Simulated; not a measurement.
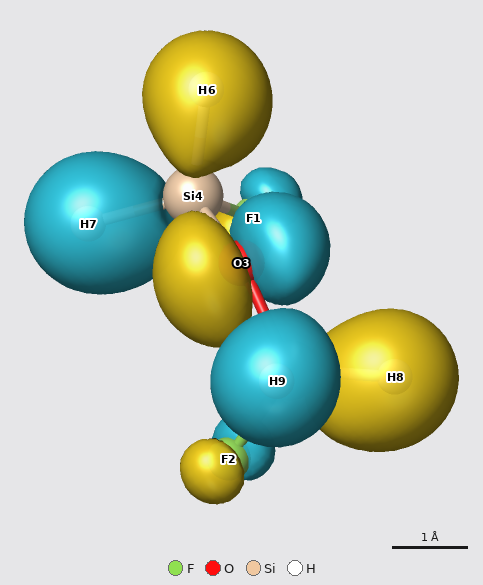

F2H4OSi2. The HOMO at ±0.1 Å⁻³ᐟ² (yellow and cyan are the two phases), seen at an oblique angle.

Geometry: B3LYP-D3(BJ)/def2-SVP.

All numbers below come from an electronic-structure code, isolated molecule in a Gaussian basis; Kohn-Sham density functional theory, functional PBE0.

The calculation's input:

```
basis:
  gaussian: {orbitals: def2-TZVPD}
crystal:
  periodic: [false, false, false]
  atoms:
    - {symbol: F, position_ang: [-1.355550, -2.310315, -1.925966]}
    - {symbol: F, position_ang: [0.188332, 0.427432, 0.527930]}
    - {symbol: O, position_ang: [-1.541171, 0.302252, -1.484114]}
    - {symbol: Si, position_ang: [-2.395638, -1.101141, -1.627277]}
    - {symbol: Si, position_ang: [-0.180814, 1.048554, -0.925020]}
    - {symbol: H, position_ang: [-3.307571, -0.974065, -2.785076]}
    - {symbol: H, position_ang: [-3.095056, -1.408739, -0.359014]}
    - {symbol: H, position_ang: [0.959330, 0.785870, -1.832402]}
    - {symbol: H, position_ang: [-0.476592, 2.487975, -0.755133]}
output: {forces: true, orbitals: {seedname: orbitals}}
hamiltonian: {xc: {name: PBE0}}
```

Command:

```sh
dft run input.yaml --threads 1 --pin off --max-ram 2610MiB --events-out events.jsonl --progress --plain --runs-dir runs
```

### What is the character of this orbital?

Its weight (Hirshfeld) is mainly on O3 (about 25 %), Si4 (about 15 %), Si5 (about 15 %), H7 (about 10 %), H8 (about 10 %), H6 (about 10 %) and H9 (about 10 %). Its energy is −9.35 eV.

Time and hardware: the run behind this (9 atoms in its input) took 8.7 s on one thread of Intel Xeon 6975P-C (Granite Rapids). The host was shared, so the time is rough. The program was a development build.
